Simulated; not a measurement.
This input was run:

```
crystal:
  lattice:
    - [3.983159, 0.0, 0.0]
    - [0.0, 3.983159, 0.0]
    - [0.0, 0.0, 3.983159]
  atoms:
    - { symbol: Ir, position: [0.0, 0.0, 0.0] }
    - { symbol: Pd, position: [0.0, 0.5, 0.5] }
    - { symbol: Pd, position: [0.5, 0.0, 0.5] }
    - { symbol: Pd, position: [0.5, 0.5, 0.0] }
    - { symbol: Si, position: [0.5, 0.5, 0.5] }
  symmetry: { tolerance: 0.0003 }
kpoints:
  mp_grid: { grid: [7, 7, 7], shift: [0, 0, 0] }
  band_path:
    path:
      - [0.0, 0.0, 0.0]
      - [0.0, 0.5, 0.0]
      - [0.5, 0.5, 0.0]
      - [0.0, 0.0, 0.0]
      - [0.5, 0.5, 0.5]
      - [0.0, 0.5, 0.0]
      - [0.5, 0.5, 0.5]
      - [0.5, 0.5, 0.0]
    npoints: 8
magnetization:
  spin_polarized: false
scf:
  occupations: { method: fermi_dirac, width: 0.0123 }
  lower_state_search: "off"
  max_iter: 200
hamiltonian:
  pseudopotentials: { kind: paw }
  xc: pbe
basis:
  ecutwfc: 420
  fft_grid_basis: typed
output:
  forces: true
  stress: true
  eigenvalues: true
  bader: true
  populations: true
  elf: true
  write_potential: true
  volumetric_format: npy
  dos:
    e_range: [-12, 8]
    de: 0.05
    projected: { site_lists: { Ir: [Ir], Pd: [Pd], Si: [Si] } }
checkpoint:
  read: saved_state
```

What will the band structure and density of states look like? The path is Γ–X–M–Γ–R–X–R–M.

A metal: 3 bands cross the Fermi level along this path. Bands cross the Fermi level on X–M, M–Γ, Γ–R, R–X, X–R and R–M, and not on Γ–X. At R the nearest levels lie 0.83 eV below and 0.16 eV above the Fermi level. The density of states at the Fermi level is about 3.1 per eV and cell (mean within 0.25 eV), or 0.62 per atom.

The structure was built from a prototype or by substitution, so it need not be a known phase. The cell is at 87 GPa in this functional. Spin-orbit coupling is left out, which matters for Ir.

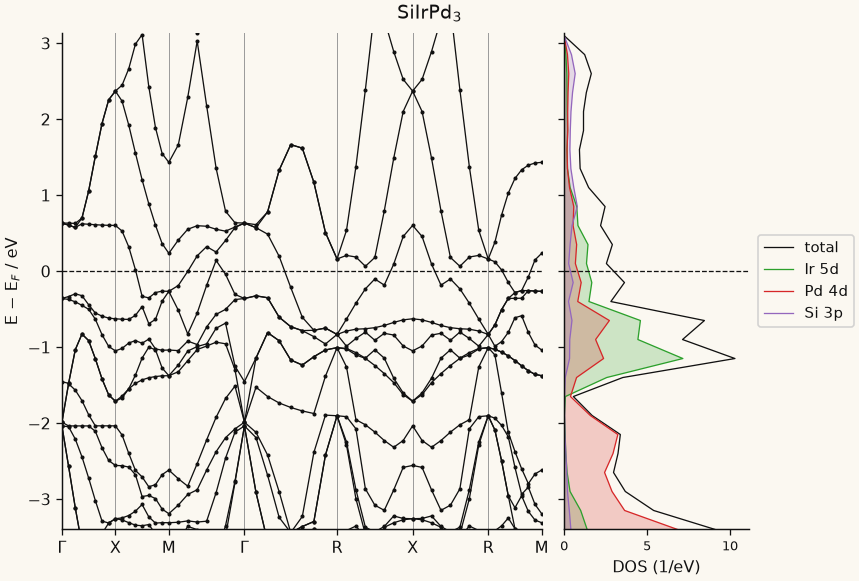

Band structure and density of states. Energies are counted from the Fermi level. The path runs straight from each named point to the next. The partial curves are projected on Löwdin-orthogonalised atomic shells.

(Drawn from a calculation with the program.)

Timing: the run behind this (5 atoms in its input) took 54 s on one thread (processor not recorded). The program was a development build.
